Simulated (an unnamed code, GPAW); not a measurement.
**Na/Nb(110): simulated STM images**

What would a tunnelling microscope show on Na/Nb(110)?

Program: GPAW 26.7.0 and the unnamed code. Level of theory: unnamed-code plane waves; slab in vacuum with a dipole correction, relaxation, in the first sound run; inputs show where later runs differ. Results are calculated unless marked as measured.

## Step 1: Starting point

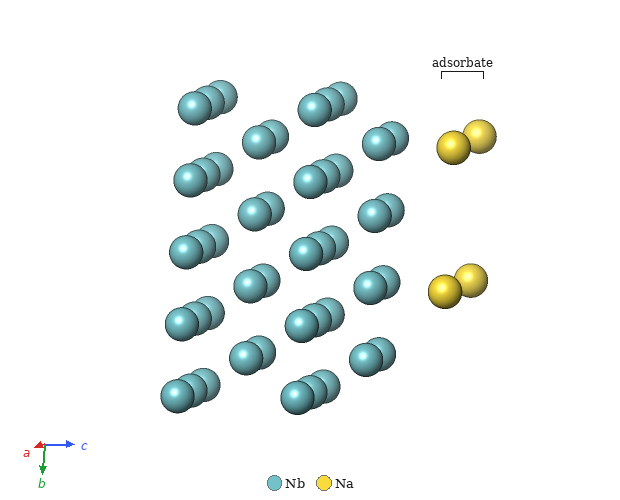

Start, viewed from the side, with the c axis across the page; niobium teal, sodium yellow. 1×2×1 cells are drawn. Some periodic images of atoms are drawn too.

The cell holds 17 atoms: 16 Nb and 1 Na. Its edges and angles: a = 5.716 Å, b = 5.716 Å, c = 26.157 Å, α = 90.0°, β = 90.0°, γ = 70.5°. Vacuum lies along c.

## Step 2: Relaxation

Forces are removed first; all later runs use this geometry. The lowest 8 atoms are held at bulk positions and keep their forces.

input.yaml

```yaml
crystal:
  lattice:
    - [4.6669047558, -3.3, 0.0]
    - [4.6669047558, 3.3, 0.0]
    - [0.0, 0.0, 26.1569930012]
  atoms:
    - { symbol: Nb, position: [0.0, 0.0, 0.3058455534] }
    - { symbol: Nb, position: [0.25, 0.25, 0.3950550576] }
    - { symbol: Nb, position: [0.0, 0.0, 0.4842645619] }
    - { symbol: Nb, position: [0.25, 0.25, 0.5734740661] }
    - { symbol: Nb, position: [0.0, 0.5, 0.3058455534] }
    - { symbol: Nb, position: [0.25, 0.75, 0.3950550576] }
    - { symbol: Nb, position: [0.0, 0.5, 0.4842645619] }
    - { symbol: Nb, position: [0.25, 0.75, 0.5734740661] }
    - { symbol: Nb, position: [0.5, 0.0, 0.3058455534] }
    - { symbol: Nb, position: [0.75, 0.25, 0.3950550576] }
    - { symbol: Nb, position: [0.5, 0.0, 0.4842645619] }
    - { symbol: Nb, position: [0.75, 0.25, 0.5734740661] }
    - { symbol: Nb, position: [0.5, 0.5, 0.3058455534] }
    - { symbol: Nb, position: [0.75, 0.75, 0.3950550576] }
    - { symbol: Nb, position: [0.5, 0.5, 0.4842645619] }
    - { symbol: Nb, position: [0.75, 0.75, 0.5734740661] }
    - { symbol: Na, position: [0.0, 0.25, 0.6941544466] }
kpoints:
  mp_grid: { grid: [6, 6, 1] }
hamiltonian:
  xc: pbe
scf:
  occupations: { method: fermi_dirac, width: 0.1 }
efield:
  axis: 3
  dipole_correction: true
  ramp_width: 0.05
relax:
  f_tol: 0.02
  max_steps: 60
  constraints: [{ sites: [0, 1, 4, 5, 8, 9, 12, 13] }]
output:
  write_potential: true
  write_density: true
  volumetric_format: npy
```

Launch:

```
dft run input.yaml --threads 2 --pin off --max-ram 4096MiB --backend cpu --events-out ev --progress --plain --runs-dir out
```

Numbers of over 12 decimals in the logs are rounded to 6 here.

The log of the run:

```text
Engine: dft, aarch64-unknown-linux-gnu
Pseudopotentials: kind: paw
Pseudopotential: Nb, paw, valence charge 13, recommended cutoff 420 eV (normal), Nb.paw
Pseudopotential: Na, paw, valence charge 9, recommended cutoff 420 eV (normal), Na.paw
Functional definition: PBE
  parameter kappa = 0.804
  parameter beta = 0.066725
  exchange = pbe_x(kappa = kappa, mu = beta*pi^2/3)
  correlation = pbe_c(beta = beta)
Crystal: 17 atoms, lattice volume = 805.676 Å³
Basis set: ecut = 420 eV, 15727 PW (Γ), exchange–correlation on 80×80×360 points (8 copies of the dense FFT grid, shifted against one another)
Bands: 131, of which v1, the nominal top of the filled ones, is band 109 counted from 1 (108 counted from 0)
Symmetry: 2 space group operations
Space group: P2 (ITA 3), of the structure as read, at distance tolerance 9.3e-5 Å
k-points: 20 of 36
Non-local potential: Nb, projectors of the file, l = 0: 3, l = 1: 2, l = 2: 2, l = 3: 1
Non-local potential: Na, projectors of the file, l = 0: 3, l = 1: 2, l = 2: 1
PAW form: soft (Blöchl's): semilocal exchange-correlation on the pseudo side does not see the compensation charge
PAW one-centre angular grid: Nb, 590 points (default); XC on 64 Gauss nodes
PAW one-centre angular grid: Na, 110 points (default); XC on 64 Gauss nodes
Initial density: superposition of atomic densities (neutral atoms: chi_scale 0, normalization atom), corrected by the library's trained network
Initial wavefunctions: pseudopotential atomic-orbital guess
Functional: x = pbe(κ = 0.804, μ = 0.219515), c = pbe(β = 0.066725)
SCF iter   1: F=—  HF=-74316.257263 eV  |F-HF|=—  |Δ(HF+E_count)|=         —  Δρ=9.49e-3  dr2=1.05e1  ethr=1.77e-3  p=0.689 e·Å  D=1.55e-1 V/Å  ΔV_dip=-4.05 eV  dr2_dipole=1.50e0  V_vac-E_F(+/−)=0.84/4.89 eV  ⟨swp⟩=10.6  Hψ=12562  notcnv=0  defer=2
efield: sawtooth ramp at fractional position 0.9750 (placed from the atoms, in the widest stretch of the axis that holds none; the zero of the levels goes with the place), width 0.0500; the density the first Hamiltonian is built on has a dipole p = 0.689 e·Å; the dipole correction subtracts the counter field D = 1.55e-1 V/Å, which shifts the + side's vacuum level by -4.05 eV against the − side's; the planar-averaged density in the ramp window peaks in size at 1.3e-5 e/Å³
preconditioner: auto → LDOS  [metal: Δε(μ)=0.012 eV  Ē_g=3.095 eV  σ=0.100 eV  W_gap=0.03  n_scr=126 (ndim 8)  ℏωp=11.8 eV  f_vac=0.538  D(μ)=20.13/eV (n_scr^D=116)  β→1.0]
SCF iter   2: F=—  HF=-74315.793303 eV  |F-HF|=—  |Δ(HF+E_count)|=   4.64e-1  Δρ=2.78e-3  dr2=6.70e-1  ethr=1.77e-3  p=0.547 e·Å  D=1.23e-1 V/Å  ΔV_dip=-3.21 eV  dr2_dipole=4.90e-2  V_vac-E_F(+/−)=1.27/4.48 eV  ⟨swp⟩=4.0  Hψ=3655  notcnv=0  defer=1
SCF iter   3: F=—  HF=-74315.782166 eV  |F-HF|=—  |Δ(HF+E_count)|=   1.11e-2  Δρ=6.84e-4  dr2=1.34e-2  ethr=3.09e-4  p=0.497 e·Å  D=1.12e-1 V/Å  ΔV_dip=-2.92 eV  dr2_dipole=4.21e-3  V_vac-E_F(+/−)=1.63/4.54 eV  ⟨swp⟩=2.8  Hψ=3584  notcnv=0
SCF iter   4: F=—  HF=-74315.782418 eV  |F-HF|=—  |Δ(HF+E_count)|=   2.52e-4  Δρ=2.60e-4  dr2=2.25e-3  ethr=6.16e-6  p=0.476 e·Å  D=1.07e-1 V/Å  ΔV_dip=-2.80 eV  dr2_dipole=6.32e-4  V_vac-E_F(+/−)=1.73/4.53 eV  ⟨swp⟩=3.1  Hψ=4998  notcnv=0
SCF iter   5: F=—  HF=-74315.781781 eV  |F-HF|=—  |Δ(HF+E_count)|=   6.37e-4  Δρ=7.56e-5  dr2=4.46e-4  ethr=1.04e-6  p=0.466 e·Å  D=1.05e-1 V/Å  ΔV_dip=-2.74 eV  dr2_dipole=2.18e-4  V_vac-E_F(+/−)=1.78/4.52 eV  ⟨swp⟩=2.0  Hψ=4147  notcnv=0
SCF iter   6: F=—  HF=-74315.781772 eV  |F-HF|=—  |Δ(HF+E_count)|=   9.45e-6  Δρ=4.18e-5  dr2=4.30e-5  ethr=2.06e-7  p=0.459 e·Å  D=1.03e-1 V/Å  ΔV_dip=-2.70 eV  dr2_dipole=5.52e-6  V_vac-E_F(+/−)=1.83/4.52 eV  ⟨swp⟩=2.0  Hψ=3957  notcnv=0
SCF iter   7: F=-74315.781770 eV  HF=-74315.781772 eV  |F-HF|=1.47e-6  |Δ(HF+E_count)|=   3.50e-7  Δρ=1.46e-5  dr2=4.09e-6  ethr=4.61e-9  p=0.457 e·Å  D=1.03e-1 V/Å  ΔV_dip=-2.69 eV  dr2_dipole=1.00e-8  V_vac-E_F(+/−)=1.84/4.52 eV  ⟨swp⟩=14.1  Hψ=27093  notcnv=0
SCF 1 converged in 7 iterations: F = -74315.781770 eV  dr2 = 4.09e-6
  greatest PAW one-centre occupation: 0.999 electrons in one spin orbital (limit 2), on the Na atom at site 16 (counted from 0), in its partial waves of l = 0
relax step   1: F+E_penalty+E_count = -74315.78177023 eV  Δ(F+E_penalty+E_count) = +0.000e0 eV  max|allowed force component| = 5.332e-1 eV/Å  Δτ_max = 0.0000 Å  (7 SCF iters, dr2 threshold 1.00e-5 eV, accepted)
Initial density: handed on by an earlier stage of this run
Initial wavefunctions: those handed on with the density
iter 1 solved again at ethr=4.93e-4 eV; its pass at ethr=3.10e-3 eV (dr2=1.07e0 eV) is discarded
SCF iter   1: F=—  HF=-74315.875029 eV  |F-HF|=—  |Δ(HF+E_count)|=         —  Δρ=5.30e-3  dr2=1.43e0  ethr=4.93e-4  p=0.457 e·Å  D=1.03e-1 V/Å  ΔV_dip=-2.69 eV  dr2_dipole=2.28e-1  V_vac-E_F(+/−)=1.85/4.54 eV  ⟨swp⟩=1.7  Hψ=8277  notcnv=0
efield: sawtooth ramp at fractional position 0.9750 (handed on by an earlier solve), width 0.0500; the density the first Hamiltonian is built on has a dipole p = 0.457 e·Å; the dipole correction subtracts the counter field D = 1.03e-1 V/Å, which shifts the + side's vacuum level by -2.69 eV against the − side's; the planar-averaged density in the ramp window peaks in size at 2.3e-6 e/Å³
eigensolver tolerance schedule calibrated: the retry pair's looser diagonalisation under-reported the residual by θ = 0.25 (0.32/decade); ethr = c·dr2/N_el runs at the constant in force after the calibration composes with the one it found (an armed cap, an earlier calibration), c = 9.9e-3
preconditioner: auto → LDOS  [metal: Δε(μ)=0.009 eV  Ē_g=3.105 eV  σ=0.100 eV  W_gap=0.02  n_scr=126 (ndim 8)  ℏωp=11.8 eV  f_vac=0.539  D(μ)=21.98/eV (n_scr^D=126)  β→1.0]
SCF iter   2: F=—  HF=-74315.822697 eV  |F-HF|=—  |Δ(HF+E_count)|=   5.23e-2  Δρ=1.70e-3  dr2=6.31e-2  ethr=6.55e-5  p=0.467 e·Å  D=1.05e-1 V/Å  ΔV_dip=-2.75 eV  dr2_dipole=1.96e-2  V_vac-E_F(+/−)=1.78/4.53 eV  ⟨swp⟩=3.5  Hψ=5646  notcnv=0  defer=1
SCF iter   3: F=—  HF=-74315.824186 eV  |F-HF|=—  |Δ(HF+E_count)|=   1.49e-3  Δρ=1.24e-3  dr2=3.42e-2  ethr=2.89e-6  p=0.456 e·Å  D=1.02e-1 V/Å  ΔV_dip=-2.68 eV  dr2_dipole=1.70e-6  V_vac-E_F(+/−)=1.84/4.52 eV  ⟨swp⟩=3.0  Hψ=6241  notcnv=0
SCF iter   4: F=—  HF=-74315.816856 eV  |F-HF|=—  |Δ(HF+E_count)|=   7.33e-3  Δρ=1.79e-4  dr2=4.75e-4  ethr=1.56e-6  p=0.455 e·Å  D=1.02e-1 V/Å  ΔV_dip=-2.67 eV  dr2_dipole=1.09e-4  V_vac-E_F(+/−)=1.84/4.52 eV  ⟨swp⟩=3.0  Hψ=5755  notcnv=0
[...]
SCF 3 converged in 6 iterations: F = -74315.910732 eV  dr2 = 1.71e-6
relax step   3: F+E_penalty+E_count = -74315.91073247 eV  Δ(F+E_penalty+E_count) = -9.381e-2 eV  max|allowed force component| = 2.031e-1 eV/Å  Δτ_max = 0.1362 Å  (6 SCF iters, dr2 threshold 1.90e-5 eV, accepted)
[...]
relax step   4: F+E_penalty+E_count = -74315.92230346 eV  Δ(F+E_penalty+E_count) = -1.157e-2 eV  max|allowed force component| = 7.654e-2 eV/Å  Δτ_max = 0.0551 Å  (6 SCF iters, dr2 threshold 5.60e-6 eV, accepted)
[...]
relax step   5: F+E_penalty+E_count = -74315.92424270 eV  Δ(F+E_penalty+E_count) = -1.939e-3 eV  max|allowed force component| = 2.338e-2 eV/Å  Δτ_max = 0.0325 Å  (6 SCF iters, dr2 threshold 7.96e-7 eV, accepted)
SCF iter   1: F=—  HF=-74315.925001 eV  |F-HF|=—  |Δ(HF+E_count)|=         —  Δρ=1.73e-4  dr2=4.20e-4  ethr=8.95e-7  p=0.432 e·Å  D=9.71e-2 V/Å  ΔV_dip=-2.54 eV  dr2_dipole=3.78e-5  V_vac-E_F(+/−)=1.98/4.52 eV  ⟨swp⟩=2.4  Hψ=4198  notcnv=0
efield: sawtooth ramp at fractional position 0.9750 (handed on by an earlier solve), width 0.0500; the density the first Hamiltonian is built on has a dipole p = 0.432 e·Å; the dipole correction subtracts the counter field D = 9.71e-2 V/Å, which shifts the + side's vacuum level by -2.54 eV against the − side's; the planar-averaged density in the ramp window peaks in size at 2.4e-6 e/Å³
preconditioner: auto → LDOS  [metal: Δε(μ)=0.016 eV  Ē_g=3.119 eV  σ=0.100 eV  W_gap=0.04  n_scr=126 (ndim 8)  ℏωp=11.8 eV  f_vac=0.543  D(μ)=21.61/eV (n_scr^D=126)  β→1.0]
SCF iter   2: F=—  HF=-74315.924961 eV  |F-HF|=—  |Δ(HF+E_count)|=   4.00e-5  Δρ=6.78e-5  dr2=5.53e-5  ethr=1.94e-7  p=0.432 e·Å  D=9.70e-2 V/Å  ΔV_dip=-2.54 eV  dr2_dipole=1.79e-6  V_vac-E_F(+/−)=1.98/4.52 eV  ⟨swp⟩=2.1  Hψ=4861  notcnv=0
SCF iter   3: F=—  HF=-74315.924428 eV  |F-HF|=—  |Δ(HF+E_count)|=   5.34e-4  Δρ=2.75e-5  dr2=1.32e-5  ethr=2.55e-8  p=0.432 e·Å  D=9.70e-2 V/Å  ΔV_dip=-2.54 eV  dr2_dipole=4.47e-7  V_vac-E_F(+/−)=1.98/4.52 eV  ⟨swp⟩=3.0  Hψ=5040  notcnv=0
SCF iter   4: F=—  HF=-74315.924425 eV  |F-HF|=—  |Δ(HF+E_count)|=   2.77e-6  Δρ=8.24e-6  dr2=7.09e-7  ethr=6.10e-9  p=0.432 e·Å  D=9.70e-2 V/Å  ΔV_dip=-2.54 eV  dr2_dipole=3.28e-8  V_vac-E_F(+/−)=1.98/4.52 eV  ⟨swp⟩=2.1  Hψ=4550  notcnv=0
SCF iter   5: F=-74315.924425 eV  HF=-74315.924425 eV  |F-HF|=1.10e-8  |Δ(HF+E_count)|=   5.31e-8  Δρ=1.94e-6  dr2=8.42e-8  ethr=4.61e-11  p=0.432 e·Å  D=9.70e-2 V/Å  ΔV_dip=-2.54 eV  dr2_dipole=4.32e-9  V_vac-E_F(+/−)=1.98/4.52 eV  ⟨swp⟩=11.1  Hψ=20309  notcnv=0
SCF 6 converged in 5 iterations: F = -74315.924425 eV  dr2 = 8.42e-8
relax step   6: F+E_penalty+E_count = -74315.92442480 eV  Δ(F+E_penalty+E_count) = -1.821e-4 eV  max|allowed force component| = 5.518e-3 eV/Å  Δτ_max = 0.0037 Å  (5 SCF iters, accepted)
NSCF: frozen V_eff on 20 k-points
the band table was solved once a step of the walk had ended and its energy, with any forces and stress, was formed, with the checks that follow a solve (12319 applications of the Hamiltonian). They found nothing against the state; the energy, forces and stress were not computed again (output.eigenvalues in the input reference)
WARN: The output density's exchange-correlation potential varies sharply where the density is thin. Do not read a vacuum level from v_tot or v_xc, or from such a field of the output density. On a cell that repeats whose density bears no net charge and no dipole along the vacuum's axis use v_es (v_loc + v_h of the components); under efield.dipole_correction with no amplitude use v_es + v_field, which holds any externa [...]
SCF converged after 5 iterations
Free energy (F): -74315.924425 eV
Harris-Foulkes:  -74315.924425 eV  (|F-HF|=1.10e-8)
Internal energy: -74315.211418 eV  (E = F + TS)
E sigma→0 (E₀):  -74315.567922 eV
Entropy (-TS):   -0.713007 eV (-41.942 meV/atom)
Fermi energy:    4.643805 eV
Dipole field:    D = 0.096965 V/Å  (p = 0.431731 e·Å, saw-weighted, corrected)
Work function:   Φ+ = 1.9834 eV   Φ− = 4.5197 eV
Levels:          The Fermi level and band energies are counted from a zero that moves with the ramp; work functions are not
--- Per-component energies (eV) ---
  E_band       = -4052.630648
  E_kinetic    = 6418.383755
  E_local      = -247162.760436  (includes V_loc(G=0)·N_el)
  E_nonlocal   = 2040.438875
  E_hartree    = 119914.204528
  E_xc         = -2835.709182
  E_vxc        = -3441.223979  (∫ρ·V_xc dr)
  E_paw        = -49438.795127  (= ΣΔE_a)
  E_vpaw       = -1763.728225  (= ΣTr[D̂ρ^β])
  E_aug_tail   = 0.000078  (compensation charges beyond the density's cutoff)
  E_efield     = 0.020931  (sawtooth field / dipole correction)
  E_vefield    = 27.816904  (∫n·V_field dr)
  E_ewald      = 96749.005160
  E_smearing   = -0.713007  (= −TS)
  E_closure    = -0.000000  (closes the sum)
  Σ components = -74315.924425   (vs F -74315.924425, Δ=0.00e0)
--- Forces (eV/Å), atoms counted from 1 ---
  atom   1  Nb    -0.00792863     0.00943228     0.34676899
  atom   2  Nb     0.00373902     0.01999891    -0.35765243
  atom   3  Nb    -0.00551787    -0.00322875    -0.00128977
  atom   4  Nb    -0.00118034    -0.00026306    -0.00091501
  atom   5  Nb     0.00792863    -0.00943228     0.34676899
  atom   6  Nb     0.00710705     0.02091848    -0.31182028
  atom   7  Nb     0.00551787     0.00322875    -0.00128977
  atom   8  Nb     0.00007062    -0.00138258     0.00043465
  atom   9  Nb    -0.00581221     0.00951383     0.32296930
  atom  10  Nb    -0.00373902    -0.01999891    -0.35765243
  atom  11  Nb    -0.00400789    -0.00131774     0.00131449
  atom  12  Nb     0.00118034     0.00026306    -0.00091501
  atom  13  Nb     0.00581221    -0.00951383     0.32296930
  atom  14  Nb    -0.00710705    -0.02091848    -0.31182028
  atom  15  Nb     0.00400789     0.00131774     0.00131449
  atom  16  Nb    -0.00007062     0.00138258     0.00043465
  atom  17  Na    -0.00000000     0.00000000     0.00046909
  max |Σ_I F_I| component: 8.90e-5 eV/Å
--- Band table (eV; the first three rows and the last of 20) ---
  k-point 0: bands = [... 105 lower, 4.7778, 4.7862, 4.8107, 5.0163, 5.3067, 5.5924, 6.0915, 6.1589, ... 18 higher]
  k-point 1: bands = [... 105 lower, 4.6143, 4.7232, 4.7542, 4.9363, 5.3039, 5.5454, 5.5638, 5.6519, ... 18 higher]
  k-point 2: bands = [... 105 lower, 4.3237, 4.4081, 4.4412, 4.5983, 4.8075, 4.9225, 4.9624, 4.9752, ... 18 higher]
  k-point 19: bands = [... 105 lower, 4.6344, 4.6552, 4.6602, 4.6853, 4.6896, 4.8144, 4.8147, 4.8485, ... 18 higher]
--- Relaxed structure (6 steps of the walk, 6 accepted, 0 SCFs on fresh bases) ---
  F+E_penalty+E_count = -74315.92442480 eV   max|allowed force component| = 5.518e-3 eV/Å
  atoms:
    - { symbol: Nb, position: [0.0, 0.0, 0.3058455534] }
    - { symbol: Nb, position: [0.25, 0.25, 0.395055] }
    - { symbol: Nb, position: [0.000221454, -0.000912685, 0.485356] }
    - { symbol: Nb, position: [0.252553, 0.250793, 0.570919] }
    - { symbol: Nb, position: [-5.551115123125783e-17, 0.5, 0.3058455534] }
    - { symbol: Nb, position: [0.25, 0.75, 0.395055] }
    - { symbol: Nb, position: [-0.000221454, 0.500913, 0.485356] }
    - { symbol: Nb, position: [0.249996, 0.751404, 0.574002] }
    - { symbol: Nb, position: [0.5, -5.551115123125783e-17, 0.3058455534] }
    - { symbol: Nb, position: [0.75, 0.25, 0.395055] }
    - { symbol: Nb, position: [0.500639, -0.000881554, 0.484820] }
    - { symbol: Nb, position: [0.747447, 0.249207, 0.570919] }
    - { symbol: Nb, position: [0.5, 0.5, 0.3058455534] }
    - { symbol: Nb, position: [0.75, 0.75, 0.395055] }
    - { symbol: Nb, position: [0.499361, 0.500882, 0.484820] }
    - { symbol: Nb, position: [0.750004, 0.748596, 0.574002] }
    - { symbol: Na, position: [-2.7755575615628914e-17, 0.25, 0.678854] }
```

Run time: 15 min. Hardware: 2 threads of Arm Neoverse V1, shared host; peak memory 2.3 GiB; 27 min of CPU time.

Step by step:

| step | energy less that of the first step (eV) | largest force component (eV/Å) |
| --- | --- | --- |
| 1 | 0.0000 | 0.5332 |
| 2 | -0.0351 | 0.5511 |
| 3 | -0.1290 | 0.2031 |
| 4 | -0.1405 | 0.0765 |
| 5 | -0.1425 | 0.0234 |
| 6 | -0.1427 | 0.0055 |

The run keeps the 2 symmetry operations that it works with, so distortions that break them were not tested.

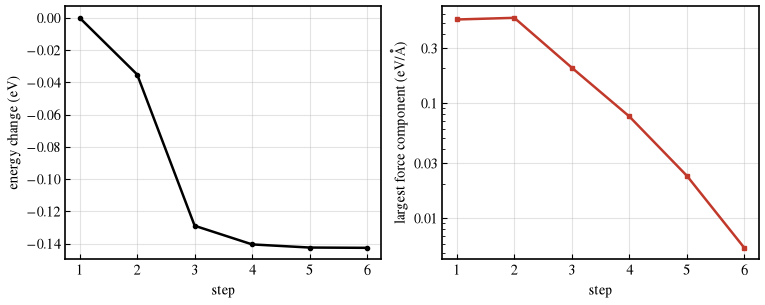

Energy and largest force along the relaxation.

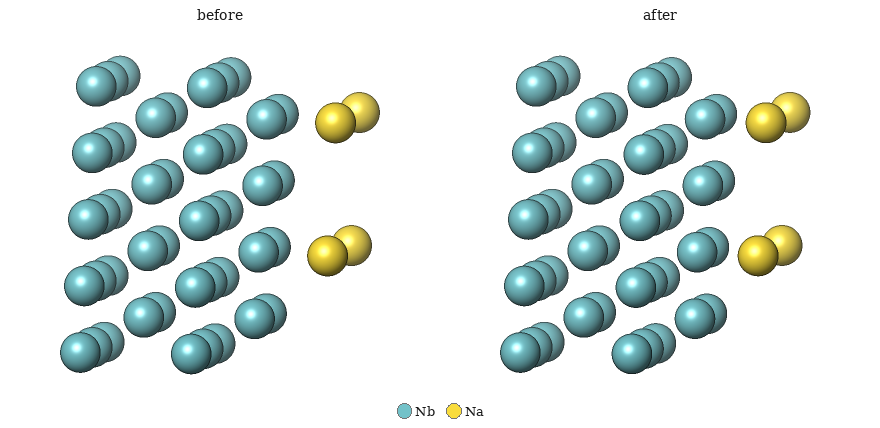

The structure before and after the relaxation, drawn at the same scale.

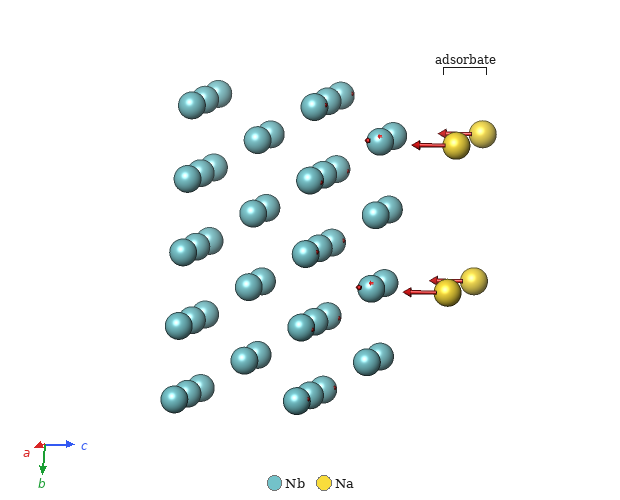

Displacements in the relaxation, exaggerated; the longest in the cell stands for 0.40 Å. 1×2×1 cells are drawn. Some periodic images of atoms are drawn too.

The atoms that moved most (Å):

| atom | dx | dy | dz | length |
| --- | --- | --- | --- | --- |
| Na17 | 0.000 | 0.000 | -0.400 | 0.400 |
| Nb4 | 0.016 | -0.006 | -0.067 | 0.069 |
| Nb12 | -0.016 | 0.006 | -0.067 | 0.069 |
| Nb7 | 0.003 | 0.004 | 0.029 | 0.029 |
| Nb3 | -0.003 | -0.004 | 0.029 | 0.029 |
| Nb16 | -0.007 | -0.005 | 0.014 | 0.016 |
| Nb8 | 0.007 | 0.005 | 0.014 | 0.016 |
| Nb11 | -0.001 | -0.005 | 0.015 | 0.015 |

The relaxed structure:

```cif
data_structure
_symmetry_space_group_name_H-M 'P 1'
_symmetry_Int_Tables_number 1
_cell_length_a 5.7158
_cell_length_b 5.7158
_cell_length_c 26.1570
_cell_angle_alpha 90.000
_cell_angle_beta 90.000
_cell_angle_gamma 70.529
_cell_volume 805.68
loop_
_atom_site_label
_atom_site_type_symbol
_atom_site_fract_x
_atom_site_fract_y
_atom_site_fract_z
_atom_site_occupancy
Nb1 Nb 0.00000 0.00000 0.30585 1
Nb2 Nb 0.25000 0.25000 0.39506 1
Nb3 Nb 0.00022 0.99909 0.48536 1
Nb4 Nb 0.25255 0.25079 0.57092 1
Nb5 Nb 0.00000 0.50000 0.30585 1
Nb6 Nb 0.25000 0.75000 0.39506 1
Nb7 Nb 0.99978 0.50091 0.48536 1
Nb8 Nb 0.25000 0.75140 0.57400 1
Nb9 Nb 0.50000 0.00000 0.30585 1
Nb10 Nb 0.75000 0.25000 0.39506 1
Nb11 Nb 0.50064 0.99912 0.48482 1
Nb12 Nb 0.74745 0.24921 0.57092 1
Nb13 Nb 0.50000 0.50000 0.30585 1
Nb14 Nb 0.75000 0.75000 0.39506 1
Nb15 Nb 0.49936 0.50088 0.48482 1
Nb16 Nb 0.75000 0.74860 0.57400 1
Na17 Na 0.00000 0.25000 0.67885 1
```

Numbers from this step:

| Property | Result |
| --- | --- |
| free energy | -74315.9244 eV |
| smearing term TS | 0.7130 eV |
| symmetry operations | 2 |
| upper work function | 1.983 eV |
| lower work function | 4.520 eV |
| dipole along the normal | 0.4317 e·Å |
| dipole field | 0.09696 V/Å |
| vacuum level above | 6.627 eV |
| vacuum level below | 9.164 eV |

(Continued in part 2 of 2.)

[Logs are printed without paths, hosts, clocks, repeated set-up lines and the standing remarks that a program may print on its own settings, such as how far it seeks lower states.]

[Hosts, paths, dates, database ids (printed as entryN), source tags and the programs' standing remarks are cut or masked in the printed files.]
